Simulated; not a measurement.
# Au(100) / 2 layers V(100) / Au(100): conductance against the span of the density's k-mesh, part 2 of 2

A convergence study of Au(100) / 2 layers V(100) / Au(100) over the span of the density's k-mesh.

unnamed code; plane-wave DFT, PBE, PAW files; ballistic transport by layer matching (Landauer), zero bias.

So far, transmission per spin nearest the Fermi level: step 4 (rung 3) 0.520; step 5 (k-mesh 10×10×2) 0.518. Also lead conductance per cell (G₀): step 4 0.940; step 5 0.935.

### Step 6. Rung 5

This rung of a ladder sets the span of the density's k-mesh to 40 Å.

input.yaml

```yaml
crystal:
  lattice:
    - [2.8837582304, 0.0, 0.0]
    - [0.0, 2.8837582304, 0.0]
    - [0.0, 0.0, 19.6448778934]
  atoms:
    - { symbol: Au, position: [0.0, 0.0, 0.0518996608] }
    - { symbol: Au, position: [0.5, 0.5, 0.1556989825] }
    - { symbol: Au, position: [0.0, 0.0, 0.2594983042] }
    - { symbol: Au, position: [0.5, 0.5, 0.3632976259] }
    - { symbol: V, position: [0.0, 0.0, 0.4575986434] }
    - { symbol: V, position: [0.5, 0.5, 0.5424013566] }
    - { symbol: Au, position: [0.0, 0.0, 0.6367023741] }
    - { symbol: Au, position: [0.5, 0.5, 0.7405016958] }
    - { symbol: Au, position: [0.0, 0.0, 0.8443010175] }
    - { symbol: Au, position: [0.5, 0.5, 0.9481003392] }
kpoints:
  mp_grid: { grid: [14, 14, 3] }
hamiltonian:
  xc: pbe
scf:
  occupations: { method: fermi_dirac, width: 0.1 }
output:
  transmission:
    leads: [[0, 1]]
    kmesh: [16, 16]
    e_range: [-0.27, 0.27]
    de: 0.036
```

Run with:

```
$ dft run input.yaml --threads 4 --pin off --max-ram 8192MiB --backend cpu --events-out ev --progress --plain --runs-dir out
```

Numbers of over 12 decimals in the logs are rounded to 6 here.

Log:

```text
[...]
Crystal: 10 atoms, lattice volume = 163.368 Å³
Basis set: ecut = 420 eV, 3173 PW (Γ)
Bands: 107, of which v1, the nominal top of the filled ones, is band 89 counted from 1 (88 counted from 0)
Symmetry: 16 space group operations
[...]
k-points: 72 of 588
[...]
--- Transmission ---
  basis      : 69 plane waves across, 29 finite elements along
  points     : 45, standing for a mesh of 16 x 16
[...]
filled         : 12.0 meV under the level at which it is neutral
    channels       : 9.414062e-1 a spin
[...]
slowest decay  : 0.1354 /Å at (0.5000, 0.2500)
  junction   : crystal 0 to crystal 0, 0.70 to 18.30 Å
    transmission   : 5.227118e-1 a spin
[...]
resistance     : 9.9797e-4 Ω µm² beyond half of each lead's own
[key lines of the parts left out:]
SCF converged after 9 iterations
Free energy (F): -111019.066944 eV
Fermi energy:    20.194476 eV
```

Elapsed: 43 s, on 4 threads of Arm Neoverse V1, shared host; peak memory 1.2 GiB; 2.7 min of CPU time.

Numbers from this step:

```yaml
free_energy: -111019.0669 eV
energy_at_zero_smearing: -111018.9390 eV
fermi_energy: 20.19 eV
step_of_the_lead_s_potential: 12.2 meV
estimated_errors_of_the_lead_s_conductance: 0, 8.6, 0.2 % (band edges, k-mesh, distance from neutral)
lead_conductance_per_cell: 0.9354 G₀
junction_conductance_per_cell: 0.5003 G₀
estimated_errors_of_the_junction_s_conductance: 0.3, 0, 17, 9, 0.3 % (energy step, band edges, k-mesh, leads' steps, distance from neutral)
area_resistance_that_the_stack_adds_contact_term_taken_off_spin_by_spin: 0.9980 fΩ m²
```

Per spin. The transmission, zone mean by energy, zero at the Fermi level:

```
energy (eV)  transmission, zone mean
     -0.270                    0.471
     -0.234                    0.456
     -0.198                    0.435
     -0.162                    0.399
     -0.126                    0.388
     -0.090                    0.423
     -0.054                    0.462
     -0.018                    0.521
      0.018                    0.523
      0.054                    0.485
      0.090                    0.456
      0.126                    0.441
      0.162                    0.451
      0.198                    0.468
      0.234                    0.456
      0.270                    0.446
```

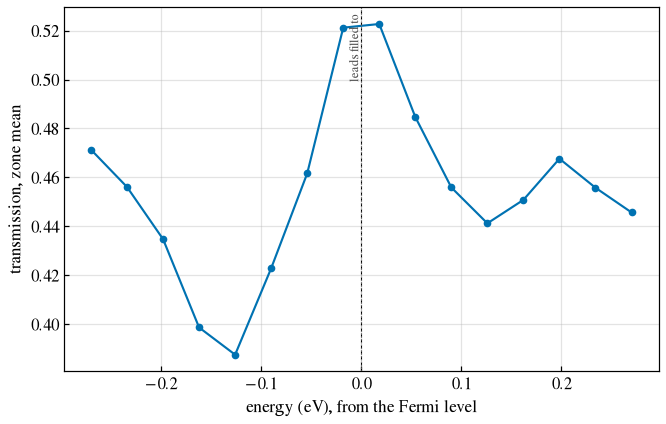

Transmission, zone mean against energy.

The conductance of the junction is 4.7e14 S/m², 0.088 % over the 4.7e14 S/m² of the last finished run, within the error estimates, leads' steps apart, of 17 and 17 %.

### Step 7. Rung 6

This rung of a ladder sets the span of the density's k-mesh to 60 Å.

Changes to input.yaml since step 6:

```diff
@@ -17,3 +17,3 @@
 kpoints:
-  mp_grid: { grid: [14, 14, 3] }
+  mp_grid: { grid: [21, 21, 4] }
 hamiltonian:
```

Log:

```text
[...]
Crystal: 10 atoms, lattice volume = 163.368 Å³
Basis set: ecut = 420 eV, 3173 PW (Γ)
Bands: 107, of which v1, the nominal top of the filled ones, is band 89 counted from 1 (88 counted from 0)
Symmetry: 16 space group operations
[...]
k-points: 198 of 1764
[...]
--- Transmission ---
  basis      : 69 plane waves across, 29 finite elements along
  points     : 45, standing for a mesh of 16 x 16
[...]
filled         : 16.4 meV over the level at which it is neutral
    channels       : 9.414062e-1 a spin
[...]
slowest decay  : 0.1183 /Å at (0.5000, 0.2500)
  junction   : crystal 0 to crystal 0, 0.70 to 18.30 Å
    transmission   : 5.240184e-1 a spin
[...]
resistance     : 9.9954e-4 Ω µm² beyond half of each lead's own
[key lines of the parts left out:]
SCF converged after 9 iterations
Free energy (F): -111019.064594 eV
Fermi energy:    20.212624 eV
```

Run time: 78 s. Hardware: 4 threads; peak memory 2.2 GiB.

This step gave:

| Item | Value |
| --- | --- |
| free energy | -111019.0646 eV |
| energy at zero smearing | -111018.9343 eV |
| Fermi energy | 20.21 eV |
| step of the lead's potential | 11.8 meV |
| ballistic conductance of the lead | 8.75e14 S/m² |
| estimated errors of the lead's conductance | 0, 8.9, 0.2 % (band edges, k-mesh, distance from neutral) |
| lead conductance per cell | 0.9395 G₀ |
| conductance of the junction | 4.67e14 S/m² |
| junction conductance per cell | 0.5011 G₀ |
| estimated errors of the junction's conductance | 0.3, 0, 17.1, 8.5, 1.2 % (energy step, band edges, k-mesh, leads' steps, distance from neutral) |
| area resistance that the stack adds (contact term taken off, spin by spin) | 0.9995 fΩ m² |

Per spin. Table of transmission, zone mean by energy, zero at the Fermi level:

```
energy (eV)  transmission, zone mean
     -0.270                    0.471
     -0.234                    0.456
     -0.198                    0.435
     -0.162                    0.399
     -0.126                    0.394
     -0.090                    0.426
     -0.054                    0.463
     -0.018                    0.522
      0.018                    0.524
      0.054                    0.487
      0.090                    0.456
      0.126                    0.440
      0.162                    0.442
      0.198                    0.473
      0.234                    0.455
      0.270                    0.443
```

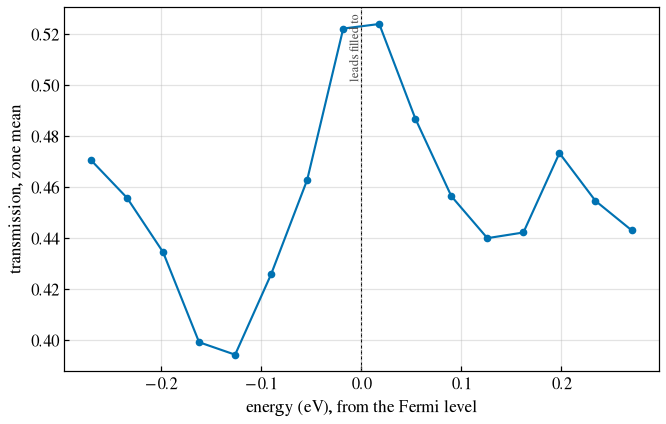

Transmission, zone mean against energy.

The conductance of the junction is 4.7e14 S/m², 0.16 % over the 4.7e14 S/m² of the last finished run, within the error estimates, leads' steps apart, of 17 and 17 %.

### Step 8. Cost and result by level

Times are for 4 threads of Arm Neoverse V1, shared host. Results by setting:

```
no.  rung (Å)  conductance of the junction (S/m²)  area resistance that the stack adds (contact term taken off, spin by spin) (fΩ m²)  time  memory (GiB)
  1        18                             4.65e14                                                                               1.008  26 s          0.66
  2        27                             4.66e14                                                                              0.9991  35 s          0.92
  3        40                             4.66e14                                                                              0.9980  43 s           1.2
  4        60                             4.67e14                                                                              0.9995  78 s           2.2
```

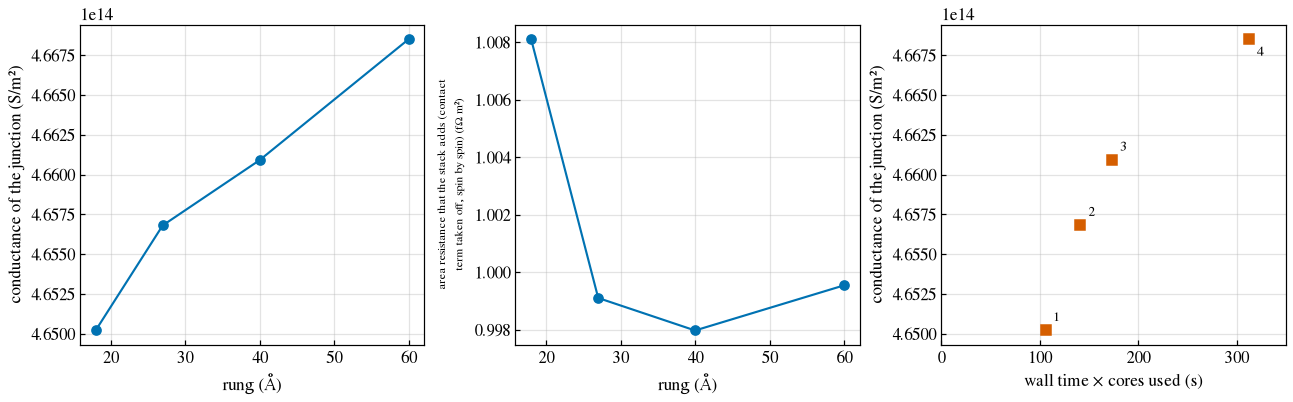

The series as plots; the last panel sets the first result against cost, with the runs numbered as in the table.

The runs together. Transmission, zone mean against energy, zero at the Fermi level:

```
energy (eV)     18     27     40     60
     -0.270  0.469  0.474  0.471  0.471
     -0.234  0.455  0.458  0.456  0.456
     -0.198  0.434  0.437  0.435  0.435
     -0.162  0.389  0.398  0.399  0.399
     -0.126  0.397  0.386  0.388  0.394
     -0.090  0.427  0.420  0.423  0.426
     -0.054  0.462  0.459  0.462  0.463
     -0.018  0.520  0.518  0.521  0.522
      0.018  0.528  0.523  0.523  0.524
      0.054  0.457  0.473  0.485  0.487
      0.090  0.460  0.456  0.456  0.456
      0.126  0.432  0.442  0.441  0.440
      0.162  0.433  0.428  0.451  0.442
      0.198  0.487  0.469  0.468  0.473
      0.234  0.443  0.459  0.456  0.455
      0.270  0.426  0.451  0.446  0.443
```

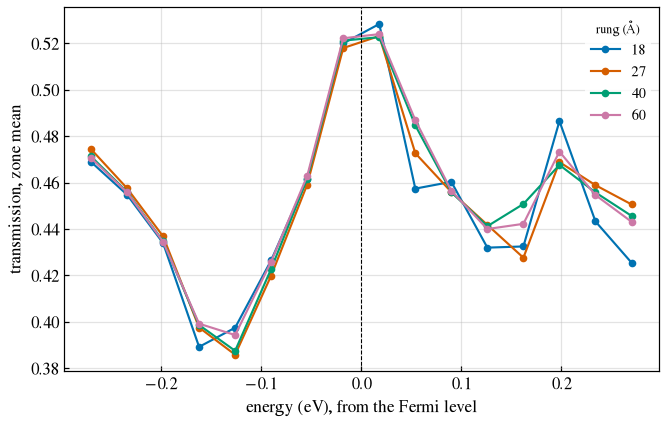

Transmission, zone mean against energy.

### Step 9. What came out

```
conductance, span of the density's k-mesh 18 : 0.4650×10¹⁵ S/m²
conductance, span of the density's k-mesh 27 : 0.4657×10¹⁵ S/m²
conductance, span of the density's k-mesh 40 : 0.4661×10¹⁵ S/m²
conductance, span of the density's k-mesh 60 : 0.4668×10¹⁵ S/m²
```

What this shows: Over the ladder the conductance spans 5.2 %. Distance from the last rung (60, 78 s): 8: 4.9 % in 26 s; 12: 1.8 % in 26 s; 18: 0.39 % in 26 s; 27: 0.25 % in 35 s; 40: 0.16 % in 43 s. From 12 on, every rung lies within 2 % of the last, at 34 % of its time. That rung is coarser than advised, so other results of it aren't to be trusted. The area resistance, a difference of two terms and so more sensitive, spans 0.998 to 1.01 fΩ m² over the rungs at advised settings. The last rung is a reference, not a proven limit, and errors from the settings that all rungs share don't show in this ladder. Spin-orbit coupling is left out, which matters for Au. Among the rungs at advised settings, a lead's potential steps by up to 42 meV from period to period, which the log calls too much, so longer leads could move the result. Among the rungs at advised settings, the program's error estimate for the conductance, leads' steps apart, is near 17 %. Among the rungs at advised settings, the program's estimate of the error from the leads' steps alone runs to 31 %. V(100) is compressed by 4.7 % in plane to fit Au(100), at its own atomic volume.

[Logs are printed without paths, hosts, clocks, repeated set-up lines and the standing remarks that a program may print on its own settings, such as how far it seeks lower states.]

[Hosts, paths, dates, database ids (printed as entryN), source tags and the programs' standing remarks are cut or masked in the printed files.]
